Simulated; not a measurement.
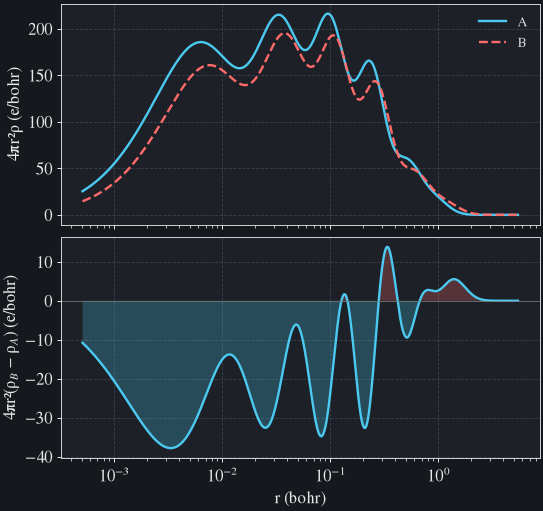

Two nuclei with the same 91 electrons, [Rn] 5f5 (open shells shared over both j by 2j + 1), were computed: Bh¹⁶⁺; Es⁸⁺. Method: Dirac Kohn-Sham, BLYP, spin-unpolarised, spherical densities, finite nucleus; computed with the in-house radial solver.

The plot shows both radial densities and the radial density of run B less that of run A; on the logarithmic r axis, areas aren't charges.

### Assign A and B and describe the change of the density.

A is Bh¹⁶⁺; B is Es⁸⁺. B holds 6.6 electrons more than A where the difference is positive (most at r = 0.34 bohr) and 6.6 electrons fewer where it is negative (most at r = 0.0033 bohr), with no net change. The larger nuclear charge draws every shell in.

Time and hardware: of two timed runs behind this, the shorter took 0.22 s of wall time and the longer 0.29 s, on one thread (processor not recorded).
